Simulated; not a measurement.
SnO$_{2}$: single-point calculation

- system: SnO$_{2}$ (P3₁21, 9 atoms in the cell)
- method: DFT PBE, scalar-relativistic, plane waves, PAW, no spin polarisation

The structure was made by swapping elements on the sites of another compound; it need not be a known phase. It belongs to a series of runs on one base structure; here: quartz type (P3_121, No. 152). Figures and captions count atoms from 1; the log counts them from 0 in places.

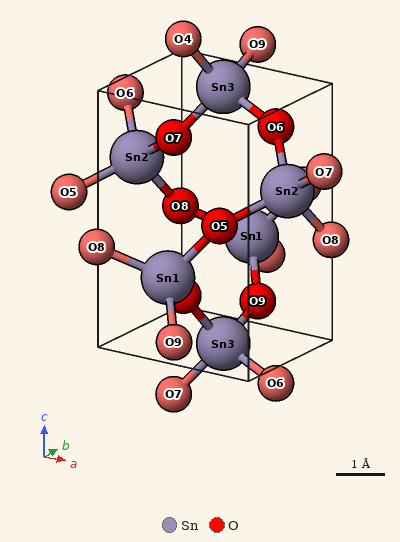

Fig. 1: The structure (ball-and-stick view of the cell of the calculation, seen slightly off an axis; neighbours outside the cell are drawn fainter; atoms are numbered from 1 in the order of the input).

Input file
```yaml
crystal:
  lattice:
    - [5.0414232357, 0.0, 0.0]
    - [-2.5207116178, 4.3660005933, 0.0]
    - [0.0, 0.0, 5.5462852298]
  atoms:
    - { symbol: Sn, position: [0.465, 0.0, 0.3333333333] }
    - { symbol: Sn, position: [0.0, 0.465, 0.6666666667] }
    - { symbol: Sn, position: [0.535, 0.535, 0.0] }
    - { symbol: O, position: [0.415, 0.272, 0.213] }
    - { symbol: O, position: [0.728, 0.143, 0.5463333333] }
    - { symbol: O, position: [0.857, 0.585, 0.8796666667] }
    - { symbol: O, position: [0.272, 0.415, 0.787] }
    - { symbol: O, position: [0.143, 0.728, 0.4536666667] }
    - { symbol: O, position: [0.585, 0.857, 0.1203333333] }
basis:
  ecutwfc: 420
kpoints:
  mp_grid: { grid: [6, 6, 4] }
hamiltonian:
  xc: pbe
scf:
  occupations: { method: gaussian, width: 0.1 }
  lower_state_search: "off"
output:
  forces: true
  stress: true
  eigenvalues: true
```

Machine: 1 thread of Intel Xeon (Granite Rapids), 192 GiB of memory available, shared host.

Launched with:
```bash
dft run input.yaml --threads 1 --pin off --max-ram 2560MiB --backend cpu --events-out ev --progress --plain --runs-dir out
```

The program's output
```
Engine: dft, x86_64-unknown-linux-gnu
Pseudopotentials: kind: paw
Pseudopotential: Sn, paw, valence charge 14, recommended cutoff 420 eV (normal), Sn.paw
Pseudopotential: O, paw, valence charge 6, recommended cutoff 420 eV (normal), O.paw
Functional definition: PBE
  parameter kappa = 0.804
  parameter beta = 0.06672455060314922
  exchange = pbe_x(kappa = kappa, mu = beta*pi^2/3)
  correlation = pbe_c(beta = beta)
Crystal: 9 atoms, lattice volume = 122.078 Å³
Basis set: ecut = 420 eV, 2425 PW (Γ), exchange–correlation on 72×72×80 points (8 copies of the dense FFT grid, shifted against one another)
Bands: 48, of which v1, the nominal top of the filled ones, is band 39 counted from 1 (38 counted from 0)
Symmetry: 6 space group operations
Space group: P3121 (ITA 152), of the structure as read, at distance tolerance 5.0e-5 Å
k-points: 24 of 144 (time reversal used)
Non-local potential: Sn, projectors of the file, l = 0: 2, l = 1: 2, l = 2: 2, l = 3: 2
Non-local potential: O, projectors of the file, l = 0: 2, l = 1: 2, l = 2: 1
PAW form: soft (Blöchl's): semilocal exchange-correlation on the pseudo side does not see the compensation charge
PAW one-centre angular grid: Sn, 590 points (default); XC on 64 Gauss nodes
PAW one-centre angular grid: O, 110 points (default); XC on 64 Gauss nodes
Initial density: superposition of atomic densities (neutral atoms: chi_scale 0, normalization atom), corrected by the library's trained network
Initial wavefunctions: pseudopotential atomic-orbital guess
Functional: x = pbe(κ = 0.804, μ = 0.2195149727645171), c = pbe(β = 0.06672455060314922)
SCF iter   1: F=—  HF=-21451.425399 eV  |F-HF|=—  |Δ(HF+E_count)|=         —  Δρ=4.55e-3  dr2=1.45e-2  ethr=1.77e-3  ⟨swp⟩=7.0  Hψ=5788  notcnv=0  defer=23
preconditioner: auto → Resta (q_TF=auto, 2.532 Å⁻¹)  ε∞=3.0  [insulator: Δε(μ)=3.749 eV  Ē_g=20.902 eV  σ=0.100 eV  W_gap=1.00  n_scr=28 (ndim 8)  ℏωp=29.7 eV  f_vac=0.216  D(μ)=0.00/eV (n_scr^D=0)  ε∞_Penn≈3.0]
SCF iter   2: F=—  HF=-21451.430887 eV  |F-HF|=—  |Δ(HF+E_count)|=   5.49e-3  Δρ=2.14e-3  dr2=1.99e-3  ethr=1.86e-5  ⟨swp⟩=2.0  Hψ=1947  notcnv=0  defer=34
SCF iter   3: F=—  HF=-21451.432698 eV  |F-HF|=—  |Δ(HF+E_count)|=   1.81e-3  Δρ=1.03e-3  dr2=5.46e-4  ethr=2.55e-6  ⟨swp⟩=2.0  Hψ=1502  notcnv=0  defer=15
automatic band count: iteration 3 solves 47 bands in place of 48: the levels show a gap, and the empty bands left out lie too high to hold charge; the band table lists the bands solved (type scf.n_extra_bands for more)
SCF iter   4: F=—  HF=-21451.433481 eV  |F-HF|=—  |Δ(HF+E_count)|=   7.83e-4  Δρ=1.18e-4  dr2=1.42e-5  ethr=7.00e-7  ⟨swp⟩=2.1  Hψ=1560  notcnv=0  defer=15
SCF iter   5: F=—  HF=-21451.433521 eV  |F-HF|=—  |Δ(HF+E_count)|=   3.97e-5  Δρ=3.56e-5  dr2=1.40e-6  ethr=1.82e-8  ⟨swp⟩=2.2  Hψ=1716  notcnv=0  defer=15
SCF iter   6: F=-21451.433523 eV  HF=-21451.433523 eV  |F-HF|=1.98e-8  |Δ(HF+E_count)|=   2.43e-6  Δρ=8.74e-6  dr2=6.96e-8  ethr=1.28e-10  ⟨swp⟩=10.5  Hψ=6468  notcnv=0
SCF 1 converged in 6 iterations: F = -21451.433523 eV  dr2 = 6.96e-8
  greatest PAW one-centre occupation: 0.998 electrons in one spin orbital (limit 2), on the Sn atom at site 0 (counted from 0), in its partial waves of l = 2
```

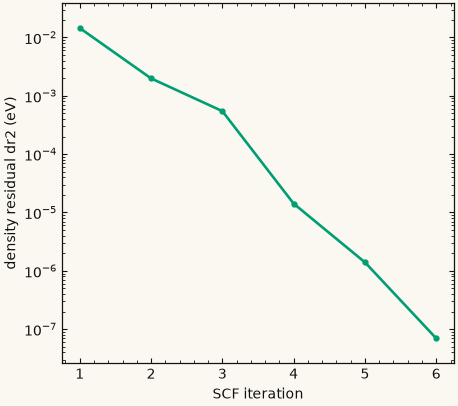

Fig. 2: Convergence of the self-consistent field: density residual dr2 against the SCF iteration. The residual falls at every step.

```
SCF converged after 6 iterations
Free energy (F): -21451.433523 eV
Harris-Foulkes:  -21451.433523 eV  (|F-HF|=1.98e-8)
Internal energy: -21451.433523 eV  (E = F + TS)
E sigma→0 (E₀):  -21451.433523 eV
Fermi energy:    8.851935 eV
--- Per-component energies (eV) ---
  E_band       = -344.562374
  E_kinetic    = 1716.079154
  E_local      = -6847.395368  (includes V_loc(G=0)·N_el)
  E_nonlocal   = 227.298473
  E_hartree    = 3394.716745
  E_xc         = -1601.029938
  E_vxc        = -869.331308  (∫ρ·V_xc dr)
  E_paw        = -13416.112839  (= ΣΔE_a)
  E_vpaw       = -1360.655574  (= ΣTr[D̂ρ^β])
  E_aug_tail   = 0.016101  (compensation charges beyond the density's cutoff)
  E_ewald      = -4925.005851
  E_smearing   = -0.000000  (= −TS)
  E_closure    = 0.000000  (closes the sum)
  Σ components = -21451.433523   (vs F -21451.433523, Δ=0.00e0)
--- Forces (eV/Å), atoms counted from 1 ---
  atom   1  Sn    -1.55412852     0.00000000    -0.00000000
  atom   2  Sn     0.77706426    -1.34591477     0.00000000
  atom   3  Sn     0.77706426     1.34591477     0.00000000
  atom   4  O     -7.83370858     0.01575455     5.22653429
  atom   5  O      3.90321045    -6.79206791     5.22653429
  atom   6  O      3.93049813     6.77631336     5.22653429
  atom   7  O      3.93049813    -6.77631336    -5.22653429
  atom   8  O     -7.83370858    -0.01575455    -5.22653429
  atom   9  O      3.90321045     6.79206791    -5.22653429
  max |Σ_I F_I| component: 8.88e-16 eV/Å
--- Stress (GPa, compression-positive) ---
      140.552733       0.000000       0.000000
        0.000000     140.552733       0.000000
        0.000000       0.000000     146.698159
  P = ⅓ Tr σ = 142.6012 GPa (1426.012 kbar)
--- Band table (eV; the first three rows and the last of 24) ---
  k-point 0: bands = ["-15.0086", "-15.0086", "-14.8926", "-14.6747", "-14.6747", "-13.4308", "-12.6292", "-12.6292", "-12.5523", "-12.4197", "-11.7842", "-11.7495", "-11.7495", "-11.5191", "-11.5191", "-11.3984", "-8.8260", "-8.8260", "-7.1614", "-7.0593", "-7.0593", "-0.7323", "-0.7323", "1.9008", "2.3785", "2.3785", "2.8824", "4.0789", "4.6181", "4.6181", "4.9060", "5.3452", "5.3452", "5.5252", "5.7164", "5.7164", "6.9011", "6.9582", "6.9582", "10.7438", "15.8817", "15.8817", "16.5151", "16.5151", "18.0021", "18.6597", "18.6597"]
  k-point 1: bands = ["-15.0355", "-14.9690", "-14.9022", "-14.8265", "-14.4329", "-13.7127", "-12.6346", "-12.5976", "-12.4582", "-12.1006", "-11.8252", "-11.7548", "-11.6526", "-11.5987", "-11.4534", "-11.4320", "-10.0712", "-7.6526", "-7.1349", "-7.1112", "-7.0009", "-2.0197", "0.5552", "1.7539", "1.9569", "2.4440", "2.9503", "4.3984", "4.5368", "4.9025", "5.0331", "5.2610", "5.4245", "5.7038", "5.7379", "5.7835", "6.4123", "6.7583", "6.7997", "11.3732", "14.4053", "15.8714", "16.9211", "17.2281", "17.9034", "18.5552", "18.8026"]
  k-point 2: bands = ["-15.0438", "-14.9297", "-14.9297", "-14.8795", "-14.1073", "-14.1073", "-12.6333", "-12.5319", "-12.5319", "-11.8526", "-11.7111", "-11.7111", "-11.5212", "-11.5212", "-11.4292", "-11.1844", "-11.1844", "-7.1679", "-7.0815", "-7.0236", "-7.0236", "-2.6383", "1.3963", "1.3963", "1.9478", "1.9478", "3.2721", "4.6200", "4.6200", "4.7168", "5.4522", "5.4522", "5.4583", "5.7060", "5.7060", "5.9529", "6.2481", "6.2481", "6.5172", "12.7616", "12.7616", "15.6661", "17.6128", "17.6349", "17.6349", "18.3801", "18.3801"]
  k-point 23: bands = ["-14.9665", "-14.9665", "-14.9026", "-14.6096", "-14.6096", "-14.1558", "-12.5637", "-12.5637", "-12.5443", "-11.6994", "-11.6937", "-11.6937", "-11.5926", "-11.5636", "-11.5636", "-10.8642", "-9.4772", "-9.4772", "-7.3724", "-7.2478", "-7.2478", "0.1218", "0.1218", "1.3803", "2.7057", "2.7221", "2.7221", "3.9818", "4.5254", "4.5254", "5.3210", "5.3878", "5.3878", "5.6205", "5.6205", "6.0430", "6.2606", "6.2606", "6.3173", "14.7639", "14.7639", "14.7766", "15.8091", "15.8823", "15.8823", "18.6209", "18.6209"]
```

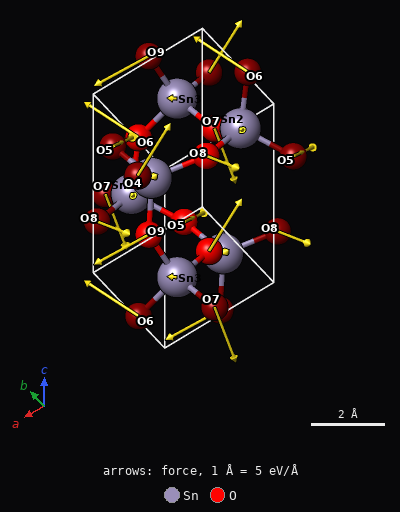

Fig. 3: Forces on the atoms as yellow arrows (ball-and-stick view of the cell of the calculation, seen at an oblique angle; neighbours outside the cell are drawn fainter; atoms are numbered from 1 in the order of the input). The largest act on all 6 O atoms (9.42 eV/Å). The geometry is not a stationary point of this energy.

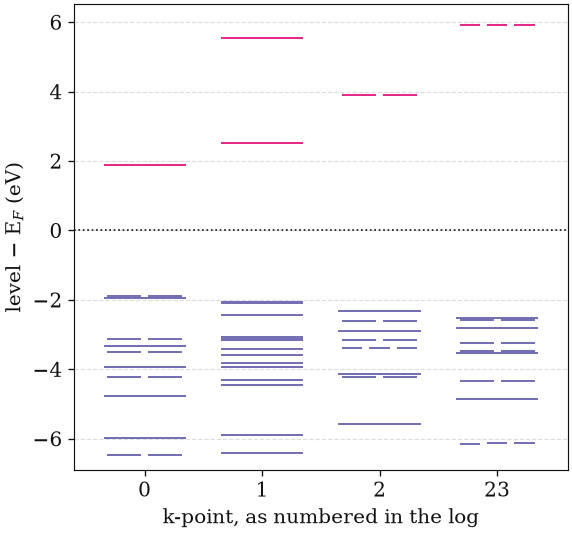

Fig. 4: Kohn–Sham levels near the Fermi level (dotted) at the few k-points that the log prints; levels within 0.02 eV of each other stand side by side. Among these points the highest filled and lowest empty levels are 3.79 eV apart, which is the gap on the mesh.

Summary

| quantity | value |
| --- | --- |
| outcome | converged |
| space group (tolerance 0.01 Å) | P3₁21 (152) |
| electrons treated | 78 |
| free energy | −21451.4335 eV |
| Fermi energy | 8.852 eV |
| gap on the k-point mesh | 3.79 eV |
| pressure | 142.60 GPa |
| largest force (length of the vector) | 9.417 eV/Å |
| wall time | 5.8 s |
| peak memory | 0.42 GiB |

The cell is under a pressure of 143 GPa at this level, so it is not at its equilibrium volume.
